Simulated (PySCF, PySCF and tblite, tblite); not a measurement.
**aniline (C₆H₇N): conformers and averaged spectra**

Which conformers does aniline (C₆H₇N) (`Nc1ccccc1`) populate, and what do their averaged NMR parameters look like?

Computed with tblite 0.8.0 (tight binding) and PySCF 2.14.0 (DFT, with response routines of our own); each step states its level. Atoms count from 0 throughout.

### Step 1. The starting structure

14 atoms, charge 0, multiplicity 1; geometry from: MMFF94s geometry.

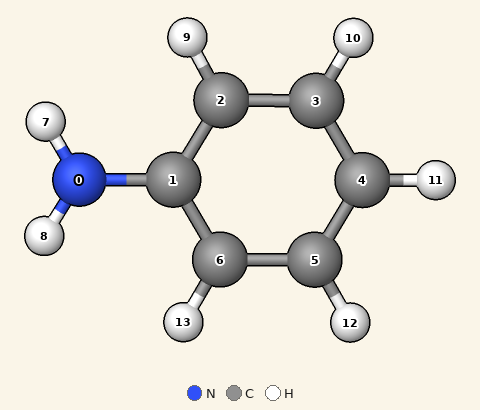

The starting geometry (nitrogen blue, carbon grey, hydrogen white), atoms numbered.

### Step 2. GFN2-xTB relaxation, conformer 1

What the job is given:

```
{"job": {"xc": "GFN2-xTB", "basis": "xTB", "kind": "relax"}, "charge": 0, "multiplicity": 1}
N      2.282400    -0.320900    -0.131200
C      0.900500    -0.123300    -0.081000
C      0.049400    -1.220700     0.058500
C     -1.341900    -1.018600     0.139700
C     -1.870600     0.260600     0.134800
C     -1.020400     1.356400     0.015800
C      0.365900     1.163400    -0.078200
H      2.662300    -1.246300    -0.189200
H      2.895800     0.463100    -0.285900
H      0.431500    -2.229700     0.086100
H     -2.004400    -1.885800     0.239200
H     -2.946700     0.409900     0.202900
H     -1.425700     2.366500     0.019300
H      1.021400     2.025200    -0.152900
```

Started as:

```
$ OMP_NUM_THREADS=1 python ens_run.py task.json out
```

One launch serves the whole session.

Log:

```text
step      E/eV     max force
  0    -525.55188    1.288
  1    -525.58353    0.691
  2    -525.59742    0.266
  3    -525.60636    0.208
  4    -525.60935    0.121
  5    -525.61056    0.108
  6    -525.61216    0.146
  7    -525.61446    0.176
  8    -525.61673    0.179
  9    -525.61851    0.137
 10    -525.62042    0.158
 11    -525.62325    0.170
 12    -525.62628    0.220
 13    -525.62891    0.159
 14    -525.63032    0.068
 15    -525.63095    0.078
 16    -525.63149    0.113
 17    -525.63194    0.055
 18    -525.63215    0.041
 19    -525.63228    0.036
 20    -525.63228    0.036
 21    -525.63234    0.029
 22    -525.63245    0.025
 23    -525.63260    0.029
 24    -525.63269    0.030
 25    -525.63287    0.037
 26    -525.63303    0.030
 27    -525.63317    0.027
 28    -525.63328    0.024
 29    -525.63338    0.026
 30    -525.63351    0.035
 31    -525.63365    0.028
 32    -525.63374    0.019
 33    -525.63378    0.016
 34    -525.63382    0.018
 35    -525.63386    0.016
 36    -525.63390    0.014
 37    -525.63391    0.009
 38    -525.63392    0.008
 39    -525.63393    0.010
 40    -525.63395    0.008
 41    -525.63395    0.005
 42    -525.63395    0.004
```

The energy fell by 0.082 eV, and the atoms moved 0.06 Å (root mean square).

### Step 3. DFT optimisation, start 1: PBE0-D3(BJ)/def2-SVP

What the job is given:

```
{"job": {"kind": "geom", "xc": "PBE0", "basis": "def2-SVP", "d3": "d3bj", "grid": 1, "maxiter": 40}, "charge": 0, "multiplicity": 1}
N      2.274416    -0.310967    -0.014646
C      0.905419    -0.124554    -0.019707
C      0.040359    -1.214571     0.078131
C     -1.324837    -1.019844     0.147413
C     -1.854653     0.259463     0.118033
C     -1.002022     1.346381     0.019015
C      0.364435     1.160905    -0.050643
H      2.599327    -1.225803    -0.282789
H      2.828050     0.449980    -0.373651
H      0.450759    -2.214562     0.100727
H     -1.981339    -1.874828     0.221419
H     -2.922485     0.407924     0.170708
H     -1.405288     2.348470    -0.007331
H      1.027180     2.011531    -0.128845
```

Log:

```text
step      E/eV     max force
  0     -7811.61962   0.6180
  1     -7811.65382   0.0962
  2     -7811.65416   0.0155
```

It took 22 s on 1 thread of Arm Neoverse V1, shared host; peak memory 0.56 GiB.

Relaxing gained 0.035 eV and moved the atoms by 0.02 Å on average (rms).

### Step 4. Shieldings, conformer 1: WP04/pcSseg-1 in chloroform

What the job is given:

```
{"job": {"xc": "WP04", "basis": "pcSseg-1", "solvent": "chloroform", "kind": "nmr", "pop": true}, "charge": 0, "multiplicity": 1}
N      2.288866    -0.313067    -0.017179
C      0.920736    -0.126072    -0.007927
C      0.043415    -1.220389     0.087742
C     -1.332263    -1.023331     0.146989
C     -1.873278     0.261703     0.113439
C     -1.008068     1.351538     0.018234
C      0.369224     1.166582    -0.041663
H      2.615772    -1.226352    -0.302535
H      2.843199     0.444419    -0.393132
H      0.452689    -2.234165     0.118547
H     -1.991566    -1.892219     0.219929
H     -2.953768     0.411713     0.159474
H     -1.410335     2.367578    -0.011158
H      1.034699     2.031586    -0.112926
```

Log:

```text
coarse grid: 11920 points
cycle   1  E = -294.4309585445  dE =  9.798e-01  |g| = 6.706e-01  |ddm| = 3.749e+00
cycle   2  E = -294.3991116524  dE =  3.185e-02  |g| = 7.723e-01  |ddm| = 1.329e+00
cycle   3  E = -294.5435931988  dE = -1.445e-01  |g| = 6.974e-02  |ddm| = 6.675e-01
cycle   4  E = -294.5443079040  dE = -7.147e-04  |g| = 4.063e-02  |ddm| = 7.827e-02
cycle   5  E = -294.5447213762  dE = -4.135e-04  |g| = 8.941e-03  |ddm| = 4.221e-02
cycle   6  E = -294.5447378229  dE = -1.645e-05  |g| = 4.927e-03  |ddm| = 1.150e-02
cycle   7  E = -294.5447437679  dE = -5.945e-06  |g| = 5.552e-04  |ddm| = 4.131e-03
final grid: 115848 points
cycle   8  E = -294.6040008226  dE = -5.091e-05  |g| = 7.818e-03  |ddm| = 5.251e-02
cycle   9  E = -294.6039971585  dE =  3.664e-06  |g| = 8.860e-03  |ddm| = 1.559e-02
cycle  10  E = -294.6040164657  dE = -1.931e-05  |g| = 5.839e-04  |ddm| = 7.915e-03
cycle  11  E = -294.6040165207  dE = -5.492e-08  |g| = 3.234e-04  |ddm| = 6.436e-04
cycle  12  E = -294.6040165449  dE = -2.422e-08  |g| = 5.637e-05  |ddm| = 2.829e-04
cycle  13  E = -294.6040165453  dE = -4.331e-10  |g| = 3.993e-05  |ddm| = 7.736e-05
cycle  14  E = -294.6040165457  dE = -4.279e-10  |g| = 4.221e-06  |ddm| = 3.519e-05
converged SCF energy = -294.6040165457

GIAO shielding tensors (ppm)
atom      isotropic    diamagn.    paramagn.     s11        s22        s33       span
  0 N      176.699     318.523    -141.824    143.154    153.797    233.147     89.993
  1 C       19.039     254.211    -235.171    -72.157     -9.369    138.643    210.799
  2 C       54.988     254.370    -199.382    -34.556     47.961    151.557    186.112
  3 C       37.929     254.003    -216.075    -73.781     26.469    161.099    234.879
  4 C       51.202     254.261    -203.059    -52.501     42.473    163.635    216.136
  5 C       37.926     254.006    -216.079    -73.785     26.468    161.096    234.881
  6 C       54.973     254.377    -199.404    -34.588     47.957    151.549    186.136
  7 H       28.005      30.926      -2.921     21.332     27.041     35.641     14.309
  8 H       28.003      30.927      -2.924     21.329     27.042     35.638     14.309
  9 H       25.139      32.223      -7.083     21.511     25.004     28.903      7.392
 10 H       24.578      30.285      -5.707     21.603     24.853     27.279      5.676
 11 H       25.054      30.287      -5.233     22.131     25.805     27.225      5.093
 12 H       24.579      30.285      -5.706     21.603     24.854     27.280      5.677
 13 H       25.138      32.223      -7.084     21.511     25.001     28.903      7.392
```

It took 17 s on 1 thread of Arm Neoverse V1, shared host; peak memory 0.98 GiB.

Key values: HOMO -7.07 eV, LUMO -2.14 eV; dipole 2.13 D.

### Step 5. Single-point energy, conformer 1: CAM-B3LYP/def2-TZVP in chloroform

Changed since step 4:

```diff
@@ -1,2 +1,2 @@
-{"job": {"xc": "WP04", "basis": "pcSseg-1", "solvent": "chloroform", "kind": "nmr", "pop": true}, "charge": 0, "multiplicity": 1}
+{"job": {"xc": "CAM-B3LYP", "basis": "def2-TZVP", "solvent": "chloroform", "kind": "sp"}, "charge": 0, "multiplicity": 1}
 N      2.288866    -0.313067    -0.017179
```

Log:

```text
coarse grid: 11920 points
cycle   1  E = -287.5306974730  dE =  1.324e+00  |g| = 3.757e-01  |ddm| = 3.158e+00
cycle   2  E = -287.5484456113  dE = -1.775e-02  |g| = 3.015e-01  |ddm| = 5.528e-01
cycle   3  E = -287.5685265814  dE = -2.008e-02  |g| = 3.970e-02  |ddm| = 2.071e-01
cycle   4  E = -287.5687912235  dE = -2.646e-04  |g| = 2.439e-02  |ddm| = 7.947e-02
cycle   5  E = -287.5689385276  dE = -1.473e-04  |g| = 3.328e-03  |ddm| = 2.359e-02
cycle   6  E = -287.5689417169  dE = -3.189e-06  |g| = 1.139e-03  |ddm| = 9.008e-03
final grid: 115848 points
cycle   7  E = -287.5591098403  dE = -3.939e-05  |g| = 4.578e-03  |ddm| = 7.638e-02
cycle   8  E = -287.5591105639  dE = -7.235e-07  |g| = 4.344e-03  |ddm| = 9.334e-03
cycle   9  E = -287.5591143221  dE = -3.758e-06  |g| = 4.720e-04  |ddm| = 2.812e-03
cycle  10  E = -287.5591143639  dE = -4.178e-08  |g| = 2.347e-04  |ddm| = 7.422e-04
cycle  11  E = -287.5591143775  dE = -1.364e-08  |g| = 3.315e-05  |ddm| = 2.630e-04
cycle  12  E = -287.5591143779  dE = -3.272e-10  |g| = 1.410e-05  |ddm| = 8.693e-05
converged SCF energy = -287.5591143779
```

Run time: 21 s. Hardware: 1 thread of Arm Neoverse V1, shared host; peak memory 1.2 GiB.

This run: HOMO -7.08 eV, LUMO 0.96 eV; dipole 2.13 D.

### Step 6. Couplings, conformer 1: B3LYP/pcSseg-1+pcJ-1

Changed since step 5:

```diff
@@ -1,2 +1,2 @@
-{"job": {"xc": "CAM-B3LYP", "basis": "def2-TZVP", "solvent": "chloroform", "kind": "sp"}, "charge": 0, "multiplicity": 1}
+{"job": {"xc": "B3LYP", "basis": {"default": "pcSseg-1", "H": "pcJ-1"}, "nuclei": ["H", "F", "P", "Si", "B"], "kind": "j"}, "charge": 0, "multiplicity": 1}
 N      2.288866    -0.313067    -0.017179
```

Log:

```text
coarse grid: 11920 points
cycle   1  E = -287.4769916346  dE =  1.070e+00  |g| = 4.725e-01  |ddm| = 3.472e+00
cycle   2  E = -287.4601311751  dE =  1.686e-02  |g| = 5.494e-01  |ddm| = 9.582e-01
cycle   3  E = -287.5361069149  dE = -7.598e-02  |g| = 6.535e-02  |ddm| = 5.149e-01
cycle   4  E = -287.5366628805  dE = -5.560e-04  |g| = 4.579e-02  |ddm| = 9.897e-02
cycle   5  E = -287.5372525277  dE = -5.896e-04  |g| = 5.425e-03  |ddm| = 5.101e-02
cycle   6  E = -287.5372600030  dE = -7.475e-06  |g| = 1.822e-03  |ddm| = 7.272e-03
final grid: 115848 points
cycle   7  E = -287.5908223413  dE = -3.266e-05  |g| = 6.525e-03  |ddm| = 2.880e-02
cycle   8  E = -287.5908172801  dE =  5.061e-06  |g| = 8.244e-03  |ddm| = 1.022e-02
cycle   9  E = -287.5908316926  dE = -1.441e-05  |g| = 9.110e-04  |ddm| = 5.696e-03
cycle  10  E = -287.5908318887  dE = -1.961e-07  |g| = 2.859e-04  |ddm| = 1.072e-03
cycle  11  E = -287.5908319077  dE = -1.902e-08  |g| = 1.097e-04  |ddm| = 3.249e-04
cycle  12  E = -287.5908319107  dE = -3.017e-09  |g| = 2.552e-05  |ddm| = 1.172e-04
cycle  13  E = -287.5908319109  dE = -1.589e-10  |g| = 6.463e-06  |ddm| = 2.590e-05
converged SCF energy = -287.5908319109

Indirect spin-spin couplings (Hz)
  i      j    bonds     total        FC       PSO       DSO        SD
  7 H    8 H    2     -0.959    -1.287     5.499    -5.172         -
  7 H   11 H    6     -0.297    -0.064     1.038    -1.271         -
  7 H   12 H    5      0.306     0.556     1.286    -1.536         -
  7 H   13 H    4     -0.398    -0.037     1.761    -2.122         -
  8 H    9 H    4     -0.397    -0.036     1.760    -2.122         -
  8 H   10 H    5      0.306     0.556     1.286    -1.536         -
  8 H   11 H    6     -0.297    -0.064     1.038    -1.271         -
  9 H   10 H    3      8.919     9.148     0.071    -0.300         -
  9 H   11 H    4      0.576     0.899     1.475    -1.798         -
  9 H   12 H    5      0.218     0.551     1.492    -1.825         -
  9 H   13 H    4      2.267     2.601     1.602    -1.936         -
 10 H   11 H    3      8.175     8.414     0.218    -0.457         -
 10 H   12 H    4      1.058     1.384     1.528    -1.854         -
 10 H   13 H    5      0.219     0.552     1.492    -1.825         -
 11 H   12 H    3      8.175     8.414     0.217    -0.456         -
 11 H   13 H    4      0.575     0.898     1.475    -1.798         -
 12 H   13 H    3      8.920     9.148     0.071    -0.300         -
```

It took 20 s on 1 thread of Arm Neoverse V1, shared host; peak memory 0.91 GiB.

This run: HOMO -5.64 eV, LUMO -0.18 eV; dipole 1.84 D.

### Step 7. Excited states, conformer 1: CAM-B3LYP/def2-SVPD in chloroform

Changed since step 6:

```diff
@@ -1,2 +1,2 @@
-{"job": {"xc": "B3LYP", "basis": {"default": "pcSseg-1", "H": "pcJ-1"}, "nuclei": ["H", "F", "P", "Si", "B"], "kind": "j"}, "charge": 0, "multiplicity": 1}
+{"job": {"xc": "CAM-B3LYP", "basis": "def2-SVPD", "nstates": 8, "ntriplets": 0, "solvent": "chloroform", "kind": "uv"}, "charge": 0, "multiplicity": 1}
 N      2.288866    -0.313067    -0.017179
```

Log:

```text
coarse grid: 11920 points
cycle   1  E = -287.1730059792  dE =  1.277e+00  |g| = 3.358e-01  |ddm| = 1.586e+01
cycle   2  E = -287.1904070442  dE = -1.740e-02  |g| = 2.599e-01  |ddm| = 2.963e+00
cycle   3  E = -287.2060508949  dE = -1.564e-02  |g| = 3.849e-02  |ddm| = 9.757e-01
cycle   4  E = -287.2063296478  dE = -2.788e-04  |g| = 2.273e-02  |ddm| = 2.616e-01
cycle   5  E = -287.2064643308  dE = -1.347e-04  |g| = 2.699e-03  |ddm| = 1.014e-01
cycle   6  E = -287.2064665640  dE = -2.233e-06  |g| = 1.138e-03  |ddm| = 2.216e-02
final grid: 115848 points
cycle   7  E = -287.2607763410  dE = -3.053e-05  |g| = 3.593e-03  |ddm| = 1.692e-01
cycle   8  E = -287.2607768552  dE = -5.141e-07  |g| = 3.517e-03  |ddm| = 2.751e-02
cycle   9  E = -287.2607795580  dE = -2.703e-06  |g| = 3.629e-04  |ddm| = 1.291e-02
cycle  10  E = -287.2607795878  dE = -2.984e-08  |g| = 1.814e-04  |ddm| = 1.908e-03
cycle  11  E = -287.2607795966  dE = -8.808e-09  |g| = 2.189e-05  |ddm| = 8.850e-04
cycle  12  E = -287.2607795968  dE = -1.658e-10  |g| = 1.247e-05  |ddm| = 9.550e-05
converged SCF energy = -287.2607795968

Static polarisability (au): isotropic 101.011, principal 59.688 110.738 132.606

Singlet excitations
state   eV       nm        f      main configurations
  1   4.8330    256.5   0.05994   H->L 0.89, H-1->L+1 0.10
  2   5.5464    223.5   0.23762   H->L+1 0.89, H-1->L 0.09
  3   5.8464    212.1   0.00538   H->L+2 0.90
  4   6.5133    190.4   0.00198   H->L+3 0.87
  5   6.6473    186.5   0.68274   H-1->L 0.87, H->L+1 0.08
  6   6.6545    186.3   0.14528   H->L+4 0.50, H-1->L+1 0.36
  7   6.7186    184.5   0.23214   H-1->L+1 0.47, H->L+4 0.37
  8   7.2660    170.6   0.00183   H->L+7 0.74, H->L+5 0.20
```

It took 33 s on 1 thread of Arm Neoverse V1, shared host; peak memory 1 GiB.

Key values: HOMO -7.13 eV, LUMO 0.91 eV; dipole 2.08 D; S1 4.83 eV.

(Continued in part 2 of 2.)
